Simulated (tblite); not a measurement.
# C2HBClF (SMILES FC#CBCl): GFN1-xTB

What is the energy difference between two shapes of C2HBClF at GFN1-xTB? Input form: a Python script.

Program for the calculation: tblite 0.8.0.

28 further runs of the same task are left out: 28 set aside as unsound or not needed.

## Step 1: The structure to begin with

The species is C2HBClF (6 atoms), meant as a singlet with charge 0. As SMILES, `FC#CBCl`. Geometry: optimised at GFN1-xTB.

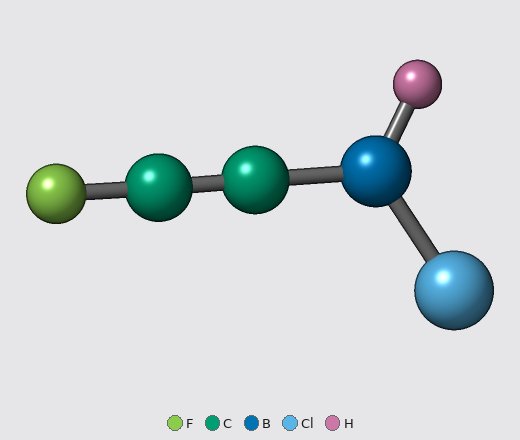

The structure, seen from a chosen angle (fluorine green, carbon teal, boron blue, chlorine blue, hydrogen pink).

## Step 2: Vibrational wavenumbers at GFN1-xTB

Input file geom.xyz:

```xyz
6

F      1.466421    -2.265464     0.948762
C      0.807563    -1.250387     0.550171
C      0.179492    -0.285712     0.194191
B     -0.601988     0.914073    -0.260346
Cl    -0.706577     1.276428    -1.958987
H     -1.144920     1.611062     0.526209
```

Input file calc.py:

```python
"""GFN1-xTB harmonic vibrations"""
import json
import numpy as np
from tblite.interface import Calculator
from tblite.interface import symbols_to_numbers
from ase.data import atomic_masses

symbols = list(map(str, np.loadtxt("geom.xyz", skiprows=2, usecols=0, dtype=str, ndmin=1)))
numbers = np.array(symbols_to_numbers(symbols))
positions = np.loadtxt("geom.xyz", skiprows=2, usecols=(1, 2, 3), ndmin=2) / 0.52917721

calculator = Calculator("GFN1-xTB", numbers, positions, charge=0, uhf=0)
calculator.set("verbosity", 0)
calculator.set("accuracy", 0.01)
result = calculator.singlepoint()
h = 0.005  # bohr
n = positions.size
H, D = np.zeros((n, n)), np.zeros((n, 3))
for a in range(n):
    g, d = [], []
    for sign in (1, -1):
        x = positions.ravel().copy()
        x[a] += sign * h
        calculator.update(x.reshape(-1, 3))
        y = calculator.singlepoint()
        g.append(y.get('gradient').ravel())
        d.append(y.get('dipole'))
    H[a], D[a] = (g[0] - g[1]) / (2 * h), (d[0] - d[1]) / (2 * h)
mass = np.repeat(atomic_masses[numbers], 3)
H = (H + H.T) / 2 / np.sqrt(np.outer(mass, mass))
# project out translations and rotations
com = positions - atomic_masses[numbers] @ positions / atomic_masses[numbers].sum()
T = [np.tile(v, len(numbers)) for v in np.eye(3)] + [np.cross(com, v).ravel() for v in np.eye(3)]
U, sv, _ = np.linalg.svd((np.array(T) * np.sqrt(mass)).T)
Q = U[:, (sv > 1e-3 * sv.max()).sum():]
w, V = np.linalg.eigh(Q.T @ H @ Q)
freq = np.sign(w) * np.sqrt(np.abs(w)) * 5140.487
inten = (((Q @ V).T / np.sqrt(mass)) @ D) ** 2
inten = inten.sum(axis=1) * 974.88
print(f"E = {result.get('energy'):.8f} Eh, max gradient {np.abs(result.get('gradient')).max():.2e} Eh/bohr")
print("mode   frequency/cm^-1   IR/(km/mol)")
for i, (v, s) in enumerate(zip(freq, inten), 1):
    print(f"{i:4d} {v:14.2f} {s:14.3f}")
zpe = freq[freq > 0].sum() / 2 / 219474.63
print(f"imaginary modes: {(freq < -10).sum()}, zero-point energy {zpe:.6f} Eh = {zpe * 627.5095:.4f} kcal/mol")
out = {k: np.asarray(result.get(k)).tolist() for k in ("energy", "gradient", "charges", "dipole", "orbital-energies", "orbital-occupations")}
out.update(symbols=symbols, positions=(positions * 0.529177210903).tolist(), frequencies=freq.tolist(), intensities=inten.tolist(), zpe=zpe)
json.dump(out, open("results.json", "w"))
```

Command:

```sh
$ python calc.py
```

Standard output:

```text
E = -15.51101577 Eh, max gradient 2.64e-05 Eh/bohr
mode   frequency/cm^-1   IR/(km/mol)
   1          91.95          0.130
   2         174.41          0.417
   3         304.83          8.966
   4         373.59         10.198
   5         373.74         23.527
   6         706.02         61.967
   7         727.18         62.733
   8         879.11        189.935
   9        1059.84        277.766
  10        1274.65         16.013
  11        2398.09        670.576
  12        2562.23        136.278
imaginary modes: 0, zero-point energy 0.024890 Eh = 15.6190 kcal/mol
```

Wall time 0.41 s (1 thread of Intel Xeon at 2.70GHz, shared host).

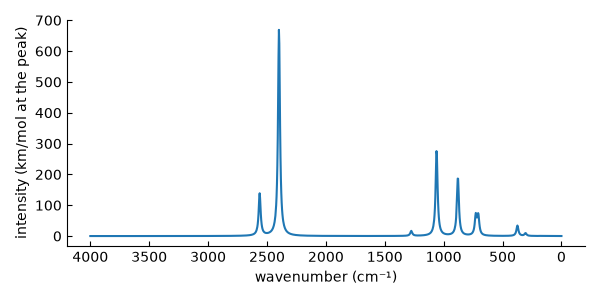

Harmonic infrared spectrum, unscaled, lines broadened by 10 cm⁻¹.

## Step 3: The distorted shape: energy and gradient at GFN1-xTB

Input file run.py:

```python
import json
import numpy as np
from tblite.interface import Calculator

symbols = ["F", "C", "C", "B", "Cl", "H"]
numbers = np.array([9, 6, 6, 5, 17, 1])
positions = np.array([
    [1.635470, -2.480476, 0.698193],
    [0.968020, -1.457346, 0.312293],
    [0.333700, -0.488956, -0.019217],
    [-0.444870, 0.710444, -0.489577],
    [-0.525220, 1.034854, -2.149197],
    [-1.151610, 1.625550, 0.502620],
]) / 0.5291772  # angstrom to bohr

calc = Calculator("GFN1-xTB", numbers, positions, charge=0, uhf=0)
calc.set("accuracy", 0.1)
calc.add("spin-polarization", 1.0)
sp = calc.singlepoint()

print(f"total energy: {sp.get('energy'):.8f} Eh")
eps = np.atleast_2d(sp.get("orbital-energies")) * 27.211386
occ = np.atleast_2d(sp.get("orbital-occupations"))
filled = occ.sum(axis=0) if eps.shape[0] == 1 else occ[0]
homo = np.nonzero(filled > 0.5)[0].max()
print(f"HOMO {eps[0, homo]:.4f} eV")
if homo + 1 < eps.shape[1]:
    print(f"LUMO {eps[0, homo + 1]:.4f} eV, gap {eps[0, homo + 1] - eps[0, homo]:.4f} eV")
mu = sp.get("dipole") * 2.541746
print(f"Dipole moment: {np.linalg.norm(mu):.4f} D, components " + " ".join(f"{c:.4f}" for c in mu))
q = sp.get("charges")
g = sp.get("gradient")
print("atom     charge      dE/dx        dE/dy        dE/dz   (Eh/bohr)")
for i, s in enumerate(symbols):
    print(f"{s:<2}{i + 1:<3} {q[i]:9.4f} {g[i, 0]:12.7f} {g[i, 1]:12.7f} {g[i, 2]:12.7f}")
print(f"gradient norm {np.linalg.norm(g):.6f} Eh/bohr")
out = {k: np.asarray(sp.get(k)).tolist() for k in ("energy", "gradient", "charges", "dipole", "orbital-energies", "orbital-occupations")}
out.update(symbols=symbols, positions=(positions * 0.529177210903).tolist())
json.dump(out, open("results.json", "w"))
```

Command:

```sh
$ python run.py
```

Standard output:

```text
------------------------------------------------------------
  cycle        total energy    energy error   density error
------------------------------------------------------------
      1     -15.42979209257  -1.5592688E+01   4.6112225E-01
      2     -15.47854743873  -4.8755346E-02   2.6326318E-01
      3     -15.47277496484   5.7724739E-03   1.1020723E-01
      4     -15.48054779205  -7.7728272E-03   2.9475498E-02
      5     -15.48225845145  -1.7106594E-03   1.5468297E-03
      6     -15.48226283558  -4.3841305E-06   2.9280896E-04
      7     -15.48226296073  -1.2514960E-07   9.2743191E-05
      8     -15.48226296298  -2.2456135E-09   3.5244731E-05
      9     -15.48226296367  -6.9656458E-10   1.1598226E-05
     10     -15.48226296389  -2.1075230E-10   1.5788902E-06
------------------------------------------------------------

 total:                                   0.006 sec
total energy: -15.48226296 Eh
HOMO -12.1191 eV
LUMO -8.2783 eV, gap 3.8408 eV
Dipole moment: 0.3752 D, components 0.1686 -0.2737 0.1936
atom     charge      dE/dx        dE/dy        dE/dz   (Eh/bohr)
F 1     -0.1705    0.0033344   -0.0051508    0.0024634
C 2      0.2720   -0.0036287    0.0057202   -0.0035305
C 3     -0.1917    0.0037222   -0.0050285   -0.0034508
B 4      0.2990    0.0239882   -0.0286573   -0.0536857
Cl5     -0.1032    0.0031689   -0.0067771    0.0173713
H 6     -0.1057   -0.0305849    0.0398935    0.0408323
gradient norm 0.094783 Eh/bohr
```

Wall time 0.24 s (1 thread of Intel Xeon at 2.70GHz, shared host).

## Step 4: Results

Level: GFN1-xTB.

| quantity | value |
| --- | --- |
| first shape: total energy | -15.51102 Eh |
| first shape: dipole moment | 0.87 D |
| first shape: HOMO energy | -12.39 eV |
| first shape: LUMO energy | -8.35 eV |
| first shape: HOMO–LUMO gap | 4.05 eV |
| first shape: largest force on an atom | 0.001 eV/Å |
| first shape: lowest harmonic wavenumber | 92 cm⁻¹ |
| first shape: highest harmonic wavenumber | 2562 cm⁻¹ |
| first shape: zero-point energy | 65.3 kJ/mol |
| distorted shape: total energy | -15.48226 Eh |
| distorted shape: dipole moment | 0.38 D |
| distorted shape: HOMO energy | -12.12 eV |
| distorted shape: LUMO energy | -8.28 eV |
| distorted shape: HOMO–LUMO gap | 3.84 eV |
| distorted shape: largest force on an atom | 3.364 eV/Å |
| energy change with the atoms displaced | 0.782 eV |

What this shows: With the atoms displaced the energy rises by 0.78 eV (75.5 kJ/mol). All 12 modes (first shape) are real, so the shape is a minimum at this level. Mulliken charges (first shape) run from -0.20 on C3 to +0.31 on B4.
